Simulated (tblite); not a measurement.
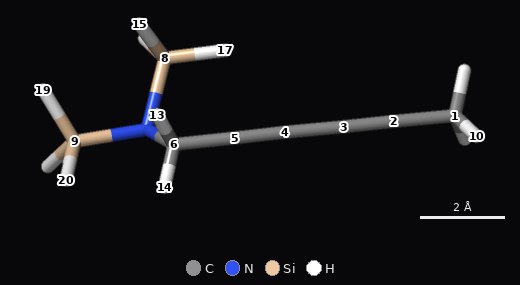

*The input geometry (stick view, seen at a tilt; atoms are numbered from 1 in the order of the input).*

Bond lengths as drawn: C–C 1.20 to 1.49 Å, C–H 1.09 to 1.14 Å, C–N 1.45 Å, H–Si 1.46 to 1.49 Å and N–Si 1.77 to 1.79 Å.

**Run report: C$_{6}$H$_{11}$NSi$_{2}$, geometry relaxation (part 1 of 4)**

The run: geometry relaxation of C$_{6}$H$_{11}$NSi$_{2}$. Method and program: GFN2-xTB geometry optimisation, gas phase (tblite 0.8.0).

It belongs to a series of runs on one base structure; here: constitutional isomer.

### Log
```
step      E/eV     max force
  0    -673.06214    3.007
  1    -673.08534    5.205
  2    -673.28734    1.204
  3    -673.35169    1.061
  4    -673.37980    2.562
  5    -673.42496    0.592
  6    -673.45411    0.646
  7    -673.52750    1.070
  8    -673.56886    0.878
  9    -673.60369    0.364
 10    -673.62484    0.368
 11    -673.65021    0.531
 12    -673.67677    0.556
 13    -673.70328    0.435
 14    -673.72392    0.320
 15    -673.74196    0.325
 16    -673.75849    0.366
 17    -673.77150    0.279
 18    -673.78027    0.266
 19    -673.78689    0.213
 20    -673.79225    0.221
 21    -673.79587    0.154
 22    -673.79802    0.091
 23    -673.79954    0.083
 24    -673.80091    0.100
 25    -673.80216    0.079
 26    -673.80314    0.074
 27    -673.80385    0.059
 28    -673.80440    0.062
 29    -673.80489    0.049
 30    -673.80539    0.065
 31    -673.80599    0.082
 32    -673.80673    0.088
 33    -673.80748    0.070
 34    -673.80806    0.055
 35    -673.80848    0.042
 36    -673.80887    0.057
 37    -673.80924    0.053
 38    -673.80956    0.038
 39    -673.80984    0.040
 40    -673.81023    0.073
 41    -673.81093    0.113
 42    -673.81217    0.144
 43    -673.81400    0.138
 44    -673.81610    0.097
 45    -673.81809    0.107
 46    -673.82013    0.122
 47    -673.82277    0.156
 48    -673.82633    0.179
 49    -673.83044    0.166
 50    -673.83443    0.161
 51    -673.83800    0.168
 52    -673.84108    0.144
 53    -673.84237    0.241
 54    -673.84744    0.135
 55    -673.85134    0.098
 56    -673.85595    0.131
 57    -673.85800    0.118
 58    -673.85976    0.112
 59    -673.86264    0.175
 60    -673.86456    0.153
 61    -673.86676    0.077
 62    -673.86776    0.072
 63    -673.86880    0.123
 64    -673.87038    0.148
 65    -673.87336    0.169
 66    -673.87626    0.131
 67    -673.87810    0.092
 68    -673.87967    0.098
 69    -673.88095    0.114
 70    -673.88398    0.091
 71    -673.88612    0.083
 72    -673.88788    0.081
 73    -673.88887    0.082
 74    -673.88970    0.083
 75    -673.89063    0.078
 76    -673.89170    0.084
 77    -673.89256    0.062
 78    -673.89316    0.054
 79    -673.89354    0.049
 80    -673.89406    0.056
 81    -673.89471    0.058
 82    -673.89535    0.048
 83    -673.89585    0.042
 84    -673.89626    0.043
 85    -673.89664    0.039
 86    -673.89703    0.042
 87    -673.89743    0.039
 88    -673.89783    0.046
 89    -673.89831    0.052
 90    -673.89886    0.068
 91    -673.89940    0.080
 92    -673.89984    0.044
 93    -673.90015    0.035
 94    -673.90032    0.043
 95    -673.90064    0.058
 96    -673.90104    0.060
 97    -673.90154    0.048
 98    -673.90199    0.044
 99    -673.90229    0.066
100    -673.90277    0.060
101    -673.90320    0.049
102    -673.90387    0.059
103    -673.90417    0.084
104    -673.90460    0.086
105    -673.90511    0.062
106    -673.90565    0.068
107    -673.90641    0.073
108    -673.90687    0.142
109    -673.90734    0.101
110    -673.90778    0.091
111    -673.90841    0.089
112    -673.90905    0.095
113    -673.90899    0.123
114    -673.91018    0.051
115    -673.91070    0.046
116    -673.91145    0.057
117    -673.91178    0.049
118    -673.91238    0.063
119    -673.91317    0.086
120    -673.91408    0.079
121    -673.91483    0.072
122    -673.91381    0.174
123    -673.91600    0.096
124    -673.91666    0.049
125    -673.91750    0.048
126    -673.91977    0.070
127    -673.92059    0.087
128    -673.92251    0.150
129    -673.92469    0.159
130    -673.92445    0.169
131    -673.92808    0.112
132    -673.92951    0.060
133    -673.93113    0.096
134    -673.93244    0.129
135    -673.93397    0.115
136    -673.93636    0.096
137    -673.93833    0.104
138    -673.94053    0.176
139    -673.94220    0.112
140    -673.94344    0.073
141    -673.94438    0.073
142    -673.94498    0.107
143    -673.94542    0.068
144    -673.94573    0.044
145    -673.94601    0.029
146    -673.94627    0.048
147    -673.94659    0.052
148    -673.94690    0.036
149    -673.94715    0.035
150    -673.94732    0.034
151    -673.94747    0.033
152    -673.94761    0.029
153    -673.94774    0.024
154    -673.94786    0.030
155    -673.94798    0.031
156    -673.94813    0.026
157    -673.94833    0.031
158    -673.94855    0.030
159    -673.94878    0.047
160    -673.94900    0.036
161    -673.94921    0.038
162    -673.94947    0.058
163    -673.94981    0.071
164    -673.95026    0.088
165    -673.95080    0.105
166    -673.95126    0.040
167    -673.95168    0.055
168    -673.95194    0.048
169    -673.95220    0.051
170    -673.95243    0.032
171    -673.95270    0.029
172    -673.95291    0.029
173    -673.95310    0.032
174    -673.95332    0.034
175    -673.95358    0.040
176    -673.95386    0.036
177    -673.95412    0.032
178    -673.95430    0.030
179    -673.95442    0.022
180    -673.95451    0.028
181    -673.95459    0.027
182    -673.95466    0.021
183    -673.95475    0.017
184    -673.95486    0.021
185    -673.95501    0.030
186    -673.95519    0.037
187    -673.95539    0.038
188    -673.95562    0.037
189    -673.95588    0.036
190    -673.95613    0.040
191    -673.95637    0.041
192    -673.95660    0.035
193    -673.95689    0.033
194    -673.95721    0.043
195    -673.95758    0.037
196    -673.95791    0.041
197    -673.95826    0.044
198    -673.95859    0.044
199    -673.95900    0.056
200    -673.95939    0.045
201    -673.95983    0.043
202    -673.96016    0.043
203    -673.96052    0.046
204    -673.96077    0.039
205    -673.96097    0.028
206    -673.96110    0.033
207    -673.96123    0.030
208    -673.96137    0.041
209    -673.96152    0.031
210    -673.96165    0.029
211    -673.96176    0.029
212    -673.96186    0.058
213    -673.96197    0.079
214    -673.96213    0.032
215    -673.96253    0.034
216    -673.96273    0.049
217    -673.96295    0.031
218    -673.96311    0.039
219    -673.96326    0.024
220    -673.96335    0.021
221    -673.96341    0.016
222    -673.96345    0.010
223    -673.96348    0.012
224    -673.96351    0.016
225    -673.96355    0.019
226    -673.96358    0.014
227    -673.96360    0.008
```

### Trajectory as extended XYZ (Å, eV, eV/Å), 40 of the 228 frames kept, from step=0 to step=227
```
20
Properties=species:S:1:pos:R:3:forces:R:3 step=0 energy=-673.06214
C     5.2572    0.0912   -0.9362   -1.3750  -0.4730   0.4150
C     3.8344   -0.0472   -0.5192    1.6460   0.1670  -0.3870
C     2.6922   -0.1761   -0.1779   -2.9070  -0.2710   0.7210
C     1.3170   -0.3150    0.1754    1.4530  -0.0100  -0.2820
C     0.1509   -0.4570    0.4822    0.0620  -0.1750   0.2310
C    -1.2854   -0.6273    0.8068    1.2580   0.9540   0.4970
N    -2.1064   -0.4415   -0.3721   -0.9770   0.9030  -0.0560
Si   -1.7904    1.2229   -0.9470   -0.0430  -0.1440  -0.1270
Si   -3.7862   -0.7310    0.1158   -0.5020  -0.1830  -0.3450
H     5.9006   -0.2837   -0.1232   -0.1950   0.3310  -0.3100
H     5.3866   -0.5768   -1.8092    0.1320   0.6510   0.2700
H     5.4376    1.1590   -1.1436    0.1560  -0.6450  -0.0750
H    -1.6057    0.1712    1.5497    0.7610  -0.8440  -0.1460
H    -1.4356   -1.6118    1.2571    0.0360   0.0210  -0.0770
H    -2.2746    2.1545    0.1011    0.0410  -0.0560  -0.1660
H    -2.4629    1.5103   -2.2142   -0.0290  -0.2600   0.1590
H    -0.3424    1.4499   -1.0555   -0.2970  -0.0730  -0.1280
H    -4.5646   -1.4928   -0.8959    0.4920   0.2990   0.1620
H    -4.5212    0.5219    0.4428    0.1870  -0.2670  -0.0930
H    -3.8063   -1.5100    1.3763    0.1000   0.0730  -0.2610
20
Properties=species:S:1:pos:R:3:forces:R:3 step=6 energy=-673.45411
C     5.1793    0.0692   -0.9090    0.1970   0.0150  -0.0770
C     3.8027   -0.0568   -0.4984    0.1240  -0.0220  -0.0360
C     2.6465   -0.1810   -0.1733    0.0550  -0.0450   0.0330
C     1.3449   -0.3313    0.1792   -0.6120  -0.1130   0.1740
C     0.1805   -0.4691    0.4942    0.4070  -0.0050  -0.2660
C    -1.2245   -0.6011    0.8029   -0.1650   0.1020   0.3210
N    -2.1481   -0.3571   -0.3140    0.0140   0.1140  -0.0220
Si   -1.8042    1.2342   -0.9565   -0.0470   0.1210  -0.0200
Si   -3.8086   -0.7317    0.1096    0.0700   0.0210  -0.0510
H     5.8683   -0.2583   -0.1347   -0.0770  -0.1090   0.2420
H     5.3848   -0.5250   -1.7960   -0.1490  -0.1610  -0.1230
H     5.4364    1.0961   -1.1487   -0.1410   0.2730   0.0010
H    -1.5009    0.1214    1.5819    0.4000   0.0380   0.3260
H    -1.4126   -1.5871    1.2264    0.0510  -0.2760  -0.0880
H    -2.2709    2.1618    0.0785   -0.0460   0.2740  -0.0070
H    -2.4806    1.4744   -2.2134   -0.1750  -0.1640  -0.1140
H    -0.3691    1.4372   -1.0785    0.0170  -0.0500  -0.1430
H    -4.5201   -1.4790   -0.9175    0.1950   0.0300  -0.1840
H    -4.5171    0.5038    0.4333   -0.1700   0.0960  -0.0010
H    -3.7918   -1.5098    1.3469    0.0530  -0.1380   0.0360
20
Properties=species:S:1:pos:R:3:forces:R:3 step=12 energy=-673.67677
C     5.1560    0.0712   -0.9041    0.1740  -0.0560  -0.0570
C     3.7885   -0.0775   -0.4980    0.5170   0.1020  -0.1770
C     2.6469   -0.2192   -0.1605   -0.3710  -0.0900   0.0620
C     1.3534   -0.3695    0.1888    0.0980  -0.0080  -0.0430
C     0.1835   -0.5056    0.4301   -0.4590  -0.0780   0.2500
C    -1.1839   -0.5926    0.8782   -0.2260   0.0040  -0.3130
N    -2.1610   -0.2134   -0.1629    0.0840   0.0500   0.2470
Si   -1.8439    1.3069   -0.9656   -0.0060  -0.0470   0.2530
Si   -3.8145   -0.7069    0.1117    0.3560   0.1100   0.2360
H     5.8023   -0.2713   -0.0929    0.0920   0.0630  -0.1180
H     5.3310   -0.5394   -1.7945    0.0980   0.0850   0.0790
H     5.3706    1.1175   -1.1331    0.0450  -0.0910   0.0230
H    -1.2660    0.0636    1.7665   -0.1430  -0.2060  -0.1360
H    -1.3909   -1.6318    1.1649    0.0160   0.1420   0.1130
H    -2.2825    2.3296    0.0121    0.0690   0.1060  -0.2930
H    -2.5787    1.3479   -2.2305   -0.0330  -0.0540   0.1620
H    -0.4039    1.4084   -1.1858   -0.0820   0.0590  -0.0640
H    -4.3546   -1.4325   -1.0242    0.0390  -0.0300  -0.1980
H    -4.5983    0.4905    0.4135   -0.1770  -0.0240   0.0110
H    -3.7591   -1.5654    1.2993   -0.0900  -0.0390  -0.0370
20
Properties=species:S:1:pos:R:3:forces:R:3 step=17 energy=-673.77150
C     5.1643    0.0698   -0.9051   -0.0190  -0.0020   0.0250
C     3.7895   -0.0806   -0.5128   -0.1570  -0.1190   0.1210
C     2.6476   -0.2643   -0.1685    0.1280   0.0410  -0.1210
C     1.3469   -0.4008    0.1811   -0.0070  -0.0260  -0.0530
C     0.1734   -0.5381    0.4256    0.1490   0.0450   0.0630
C    -1.1800   -0.6015    0.9054    0.0540  -0.0450   0.1870
N    -2.1725   -0.0987   -0.0252   -0.0780  -0.0600  -0.0590
Si   -1.8627    1.3467   -0.9296    0.0270   0.0400  -0.1370
Si   -3.7947   -0.6795    0.1361   -0.2390  -0.0980  -0.1060
H     5.8204   -0.2661   -0.1036    0.0540   0.0240   0.0470
H     5.3514   -0.5410   -1.7866    0.0910   0.0710  -0.0990
H     5.3611    1.1199   -1.1183    0.1160  -0.0210  -0.0800
H    -1.2036   -0.0358    1.8460   -0.0730   0.1680   0.1460
H    -1.4034   -1.6388    1.1688   -0.0860  -0.1300  -0.0940
H    -2.2709    2.5041   -0.1272    0.0180   0.0980  -0.0190
H    -2.6497    1.2433   -2.1564   -0.0870   0.0060   0.0410
H    -0.4530    1.4154   -1.2770    0.0990   0.0320   0.0400
H    -4.1923   -1.3682   -1.1021    0.0510   0.0690   0.0940
H    -4.7036    0.4452    0.4022    0.0300  -0.1160   0.0260
H    -3.7735   -1.6204    1.2602   -0.0690   0.0210  -0.0220
20
Properties=species:S:1:pos:R:3:forces:R:3 step=23 energy=-673.79954
C     5.1785    0.0673   -0.9057   -0.0010   0.0010  -0.0010
C     3.8025   -0.1014   -0.5068   -0.0720  -0.0180  -0.0190
C     2.6472   -0.2666   -0.1961    0.0300   0.0010  -0.0340
C     1.3442   -0.4107    0.1630   -0.0330  -0.0050   0.0020
C     0.1801   -0.5309    0.4648    0.0610   0.0450   0.0350
C    -1.1866   -0.6028    0.9305    0.0250   0.0480   0.0270
N    -2.1760   -0.0989   -0.0174    0.0240   0.0440  -0.0170
Si   -1.8574    1.3482   -0.9285   -0.0110   0.0140  -0.0620
Si   -3.8049   -0.6864    0.1344    0.0110  -0.0100  -0.0780
H     5.8436   -0.2576   -0.1063    0.0150  -0.0230   0.0250
H     5.3834   -0.5230   -1.7985    0.0040  -0.0490  -0.0160
H     5.3883    1.1128   -1.1305   -0.0430   0.0460   0.0240
H    -1.2403   -0.0282    1.8710    0.0000  -0.0580   0.0060
H    -1.4242   -1.6497    1.1595    0.0420   0.0620   0.0140
H    -2.2549    2.5460   -0.1691    0.0370  -0.0340   0.0020
H    -2.6846    1.2335   -2.1297   -0.0050   0.0020   0.0280
H    -0.4415    1.4283   -1.2743   -0.0400  -0.0240   0.0400
H    -4.1691   -1.3561   -1.1150   -0.0060  -0.0050  -0.0040
H    -4.7284    0.4154    0.4133   -0.0100  -0.0100   0.0240
H    -3.8050   -1.6285    1.2542   -0.0270  -0.0290   0.0050
20
Properties=species:S:1:pos:R:3:forces:R:3 step=29 energy=-673.80489
C     5.1801    0.0647   -0.9072   -0.0130  -0.0150  -0.0010
C     3.8022   -0.1122   -0.5182    0.0180  -0.0100  -0.0130
C     2.6461   -0.2719   -0.2112   -0.0340  -0.0110   0.0120
C     1.3454   -0.4132    0.1555   -0.0110   0.0170   0.0010
C     0.1873   -0.5107    0.4848   -0.0360   0.0330  -0.0050
C    -1.1820   -0.5889    0.9419   -0.0110   0.0120   0.0070
N    -2.1739   -0.0841   -0.0066    0.0180  -0.0130   0.0260
Si   -1.8617    1.3525   -0.9363    0.0070  -0.0200   0.0410
Si   -3.7999   -0.6892    0.1240    0.0370   0.0080   0.0210
H     5.8436   -0.2600   -0.1041   -0.0220   0.0080  -0.0070
H     5.3910   -0.5280   -1.7987    0.0190   0.0250   0.0030
H     5.3758    1.1164   -1.1231    0.0000  -0.0310  -0.0030
H    -1.2428   -0.0375    1.8947   -0.0190   0.0280  -0.0210
H    -1.4150   -1.6383    1.1582    0.0270  -0.0010   0.0030
H    -2.2395    2.5559   -0.1807    0.0000   0.0100   0.0140
H    -2.7048    1.2268   -2.1227    0.0020   0.0100  -0.0090
H    -0.4451    1.4211   -1.2688    0.0080  -0.0180  -0.0210
H    -4.1570   -1.3531   -1.1282    0.0020  -0.0090  -0.0390
H    -4.7358    0.3973    0.4201   -0.0080   0.0170  -0.0050
H    -3.8191   -1.6370    1.2394    0.0170  -0.0400  -0.0040
20
Properties=species:S:1:pos:R:3:forces:R:3 step=35 energy=-673.80848
C     5.1741    0.0555   -0.9098    0.0130   0.0090  -0.0060
C     3.7939   -0.1296   -0.5336    0.0330  -0.0090  -0.0120
C     2.6384   -0.2786   -0.2192    0.0070   0.0290  -0.0050
C     1.3382   -0.4021    0.1523    0.0250  -0.0020   0.0030
C     0.1830   -0.4715    0.4961    0.0010  -0.0290   0.0240
C    -1.1819   -0.5731    0.9557   -0.0220   0.0180  -0.0210
N    -2.1732   -0.0820    0.0024   -0.0320  -0.0080  -0.0200
Si   -1.8608    1.3513   -0.9311    0.0020   0.0080   0.0150
Si   -3.7946   -0.6977    0.1187   -0.0240  -0.0150   0.0160
H     5.8325   -0.2622   -0.1001   -0.0210  -0.0160   0.0010
H     5.4079   -0.5256   -1.8027   -0.0190  -0.0110   0.0100
H     5.3626    1.1093   -1.1185   -0.0010   0.0080  -0.0050
H    -1.2601   -0.0211    1.9056    0.0030   0.0080   0.0170
H    -1.3886   -1.6298    1.1656   -0.0220   0.0260   0.0240
H    -2.2262    2.5593   -0.1741    0.0110  -0.0110   0.0030
H    -2.7094    1.2330   -2.1154    0.0050   0.0060   0.0120
H    -0.4457    1.4017   -1.2746   -0.0030   0.0050  -0.0230
H    -4.1457   -1.3487   -1.1445    0.0130   0.0120  -0.0060
H    -4.7340    0.3873    0.4204    0.0070  -0.0210  -0.0040
H    -3.8159   -1.6648    1.2197    0.0240  -0.0070  -0.0230
20
Properties=species:S:1:pos:R:3:forces:R:3 step=41 energy=-673.81093
C     5.1727    0.0500   -0.9140   -0.0310  -0.0050   0.0080
C     3.7919   -0.1410   -0.5468   -0.1060   0.0180   0.0360
C     2.6353   -0.2681   -0.2242    0.0180  -0.0080   0.0080
C     1.3365   -0.3949    0.1557   -0.0330   0.0140   0.0090
C     0.1833   -0.4590    0.5107    0.0360  -0.0030  -0.0350
C    -1.1861   -0.5570    0.9640    0.0590  -0.0340   0.0520
N    -2.1774   -0.0820    0.0054    0.0440   0.0290  -0.0140
Si   -1.8595    1.3513   -0.9239    0.0020   0.0310  -0.0730
Si   -3.7937   -0.7092    0.1153    0.0020  -0.0110  -0.0600
H     5.8187   -0.2705   -0.0969    0.0350  -0.0050   0.0050
H     5.4120   -0.5305   -1.8041    0.0100  -0.0200  -0.0260
H     5.3561    1.1050   -1.1183    0.0270   0.0090  -0.0090
H    -1.2678   -0.0023    1.9123    0.0010   0.0430  -0.0010
H    -1.3882   -1.6112    1.1851   -0.0300  -0.0250   0.0200
H    -2.2103    2.5613   -0.1638    0.0180  -0.0160   0.0090
H    -2.7137    1.2409   -2.1059   -0.0030   0.0100   0.0290
H    -0.4489    1.3917   -1.2938   -0.0260   0.0050   0.0080
H    -4.1305   -1.3392   -1.1626   -0.0030   0.0040   0.0040
H    -4.7363    0.3697    0.4215   -0.0200  -0.0160   0.0230
H    -3.7993   -1.6944    1.1973    0.0020  -0.0200   0.0080
```

Cost: the GFN2-xTB geometry optimisation behind this (20 atoms in its input) took 2.4 s (wall time) on one thread of Arm Neoverse V1, with a peak memory of 0.18 GiB. The host was shared with other jobs, which can slow a run.
